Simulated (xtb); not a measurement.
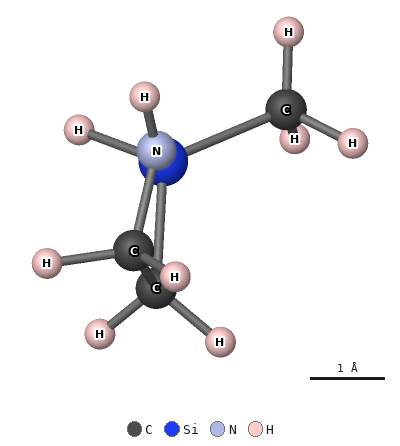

Figure 1. The starting structure (ball-and-stick view, seen at a tilt).

**Run report: C₃H₉NSi, geometry relaxation (part 1 of 3)**

C₃H₉NSi, computed with GFN0-xTB (xtb 6.7.1 later snapshot).

Input file (struc.tmol):
```
$coord
     -2.686340172462     -1.088406658739      3.064474369999  c
      0.524455691367     -0.164387275581      1.419694545648  si
      1.257707222245     -1.243477584526     -1.809072613627  c
      1.366215296321      1.454427711818     -2.714175838278  c
      0.299162542790      2.564981960738     -0.519977040452  n
     -3.163212560011      0.139877527745      4.565937365060  h
     -4.269363747061     -1.291136477389      1.642606639308  h
     -2.557555337069     -3.033520656078      3.702540395979  h
      2.629289340759     -0.445106091394      3.307020718095  h
      2.999411099529     -2.297623508626     -2.024841542537  h
     -0.046392776360     -2.542550911639     -2.936728883975  h
      3.559053491336      2.019550309388     -3.012280134437  h
      0.304661645812      1.971400087732     -4.325583099268  h
      0.214124867181      4.215544347031     -0.063022366256  h
$end
```

File input.inp:
```
$chrg 0
$spin 0
$end
```

Machine: 1 thread of Arm Neoverse N1, 24 GiB of memory available, shared host.

Command:
```bash
xtb struc.tmol --gfn0 -o normal --input input.inp --parallel 1 > struc.out
```

Log:
```
* xtb version 6.7.1
   ID    Z sym.   atoms
    1    6 c      1, 3, 4
    2   14 si     2
    3    7 n      5
    4    1 h      6-14

           -------------------------------------------------
          |                Calculation Setup                |
           -------------------------------------------------

          program call               : xtb struc.tmol --gfn0 -o normal --input input.inp --parallel 1
          coordinate file            : struc.tmol
          omp threads                :                     1

molecular fragmentation (1/2 indicates fragments):
11111111211121
# atoms in fragment 1/2:    12     2
 fragment masses (1/2) :       85.18        2.02
CMA distance (Bohr)    :   1.574
constraining FC (au)   :  0.0500
########################################################################
[WARNING] Please study the warnings concerning your input carefully
-1- prog_main_parseArguments: The use of '--gfn0' is discouraged, please use '--gfn 0' next time
########################################################################

           -------------------------------------------------
          |                 G F N 0 - x T B                 |
           -------------------------------------------------

      * Hamiltonian:
        H0-scaling (s, p, d)           2.000000    2.486800    2.270000
        zeta-weighting                 1.000000
      * Dispersion:
        s8                             2.850000
        a1                             0.800000
        a2                             4.600000
        s9                             0.000000
      * Repulsion:
        kExp                           1.500000
        rExp                           1.000000
      * Coulomb:
        alpha                          0.000000
        third order                    atomic
        anisotropic                    false
      * Polar bond correction:
        rad-shift                      0.053700
        strength                      -0.012900
        en-exp                         3.484700
        en-scale                       0.509700

          ...................................................
          :                      SETUP                      :
          :.................................................:
          :  # basis functions                  44          :
          :  # atomic orbitals                  43          :
          :  # shells                           29          :
          :  # electrons                        30          :
          :  electronic temp.          300.0000000     K    :
          :  accuracy                    1.0000000          :
          :  -> integral cutoff          0.2500000E+02      :
          :  -> integral neglect         0.1000000E-07      :
          ...................................................
  Checking positiv definite overlap ...  done.

         #    Occupation            Energy/Eh            Energy/eV
      -------------------------------------------------------------
         1        2.0000           -0.6944711             -18.8975
       ...           ...                  ...                  ...
         9        2.0000           -0.5177899             -14.0898
        10        2.0000           -0.5125880             -13.9482
        11        2.0000           -0.4987031             -13.5704
        12        2.0000           -0.4702217             -12.7954
        13        2.0000           -0.4459274             -12.1343
        14        2.0000           -0.4355406             -11.8517
        15        2.0000           -0.4266168             -11.6088 (HOMO)
        16                         -0.2371785              -6.4540 (LUMO)
        17                         -0.2034539              -5.5363
        18                         -0.1902303              -5.1764
        19                         -0.1556540              -4.2356
        20                         -0.1492572              -4.0615
       ...                                ...                  ...
        43                          0.8573308              23.3292
      -------------------------------------------------------------
                  HL-Gap            0.1894383 Eh            5.1549 eV
             Fermi-level            0.0000000 Eh            0.0000 eV

 EHT (total)                   0 d,  0 h,  0 min,  0.004 sec
 EHT setup                      ...        0 min,  0.000 sec (  1.548%)
 Coordination number            ...        0 min,  0.000 sec (  0.874%)
 EEQ model density              ...        0 min,  0.000 sec (  1.152%)
 D4 Dispersion                  ...        0 min,  0.000 sec (  3.587%)
 Integral evaluation            ...        0 min,  0.001 sec ( 28.174%)
 Cholesky factorization         ...        0 min,  0.000 sec (  1.445%)
 Zeroth order Hamiltonian       ...        0 min,  0.001 sec ( 13.051%)
 Gradient calculation           ...        0 min,  0.002 sec ( 46.184%)

         :::::::::::::::::::::::::::::::::::::::::::::::::::::
         ::                     SUMMARY                     ::
         :::::::::::::::::::::::::::::::::::::::::::::::::::::
         :: total energy             -16.045331540850 Eh    ::
         :: gradient norm              0.204451634223 Eh/a0 ::
         :: HOMO-LUMO gap              5.154877338714 eV    ::
         ::.................................................::
         :: H0 energy                -16.150310510570 Eh    ::
         :: repulsion energy           0.245177010697 Eh    ::
         :: electrostat energy        -0.124843464765 Eh    ::
         :: -> Gsolv                   0.000000000000 Eh    ::
         ::    -> Gsasa                0.000000000000 Eh    ::
         ::    -> Gshift               0.000000000000 Eh    ::
         :: dispersion energy         -0.003767992681 Eh    ::
         :: short-range corr.         -0.011586583531 Eh    ::
         :: add. restraining           0.000000000000 Eh    ::
         :: total charge               0.000000000000 e     ::
         :::::::::::::::::::::::::::::::::::::::::::::::::::::

      -----------------------------------------------------------
     |                   =====================                   |
     |                        A N C O P T                        |
     |                   =====================                   |
     |               Approximate Normal Coordinate               |
     |                Rational Function Optimizer                |
      -----------------------------------------------------------

          ...................................................
          :                      SETUP                      :
          :.................................................:
          :   optimization level            normal          :
          :   max. optcycles                   200          :
          :   ANC micro-cycles                  20          :
          :   degrees of freedom                36          :
          :.................................................:
          :   RF solver                   davidson          :
          :   write xtbopt.log                true          :
          :   linear?                        false          :
          :   energy convergence         0.5000000E-05 Eh   :
          :   grad. convergence          0.1000000E-02 Eh/α :
          :   maximum RF displ.          1.0000000          :
          :   Hlow (freq-cutoff)         0.1000000E-01      :
          :   Hmax (freq-cutoff)         5.0000000          :
          :   S6 in model hess.         20.0000000          :
          ...................................................

generating ANC from exact Hessian ...
Using Lindh-Hessian (1995)
 Shifting diagonal of input Hessian by    6.5322331475351431E-003
 Lowest  eigenvalues of input Hessian
    0.000000    0.000000    0.000000    0.000000    0.000000    0.000000
    0.010000    0.010789    0.011474    0.017460    0.021642    0.026020
    0.031246    0.035814    0.042878    0.047153    0.048192    0.060353
 Highest eigenvalues
    0.989915    1.086977    1.177033    1.346885    1.509298    1.904059

........................................................................
.............................. CYCLE    1 ..............................
........................................................................
     Diagonalization            ...        0 min,  0.000 sec
 * total energy  :   -16.0453315 Eh     change        0.0000000E+00 Eh
   gradient norm :     0.2044516 Eh/α   predicted     0.0000000E+00 (   0.00%)
   displ. norm   :     0.3462601 α      lambda       -0.4657635E-01
   maximum displ.:     0.1600910 α      in ANC's #13, #20, #19, ...

........................................................................
.............................. CYCLE    2 ..............................
........................................................................
     Diagonalization            ...        0 min,  0.000 sec
 * total energy  :   -16.0751694 Eh     change       -0.2983786E-01 Eh
   gradient norm :     0.0650972 Eh/α   predicted    -0.2608034E-01 ( -12.59%)
   displ. norm   :     0.2500343 α      lambda       -0.9813798E-02
   maximum displ.:     0.1431636 α      in ANC's #13, #11, #20, ...

........................................................................
.............................. CYCLE    3 ..............................
........................................................................
     Diagonalization            ...        0 min,  0.000 sec
 * total energy  :   -16.0804747 Eh     change       -0.5305320E-02 Eh
   gradient norm :     0.0191449 Eh/α   predicted    -0.5213665E-02 (  -1.73%)
   displ. norm   :     0.1447407 α      lambda       -0.1138203E-02
   maximum displ.:     0.0672358 α      in ANC's #2, #5, #4, ...

........................................................................
.............................. CYCLE    4 ..............................
........................................................................
     Diagonalization            ...        0 min,  0.000 sec
 * total energy  :   -16.0811942 Eh     change       -0.7194797E-03 Eh
   gradient norm :     0.0105671 Eh/α   predicted    -0.5810233E-03 ( -19.24%)
   displ. norm   :     0.1267643 α      lambda       -0.4529782E-03
   maximum displ.:     0.0844964 α      in ANC's #2, #5, #3, ...

........................................................................
.............................. CYCLE    5 ..............................
........................................................................
     Diagonalization            ...        0 min,  0.000 sec
 * total energy  :   -16.0815281 Eh     change       -0.3339036E-03 Eh
   gradient norm :     0.0085065 Eh/α   predicted    -0.2301268E-03 ( -31.08%)
   displ. norm   :     0.1601207 α      lambda       -0.4339881E-03
   maximum displ.:     0.1103507 α      in ANC's #2, #3, #12, ...

........................................................................
.............................. CYCLE    6 ..............................
........................................................................
     Diagonalization            ...        0 min,  0.000 sec
 * total energy  :   -16.0818250 Eh     change       -0.2968947E-03 Eh
   gradient norm :     0.0077918 Eh/α   predicted    -0.2225567E-03 ( -25.04%)
   displ. norm   :     0.1163452 α      lambda       -0.2215197E-03
   maximum displ.:     0.0770976 α      in ANC's #2, #1, #3, ...

........................................................................
.............................. CYCLE    7 ..............................
........................................................................
     Diagonalization            ...        0 min,  0.000 sec
 * total energy  :   -16.0819781 Eh     change       -0.1531326E-03 Eh
   gradient norm :     0.0068829 Eh/α   predicted    -0.1122597E-03 ( -26.69%)
   displ. norm   :     0.0861086 α      lambda       -0.1281869E-03
   maximum displ.:     0.0467157 α      in ANC's #2, #1, #11, ...
```

Timing: the xtb run behind this (14 atoms in its input) needed 0.099 s of wall time on one thread of Arm Neoverse N1. The machine was shared, so the time is rough.
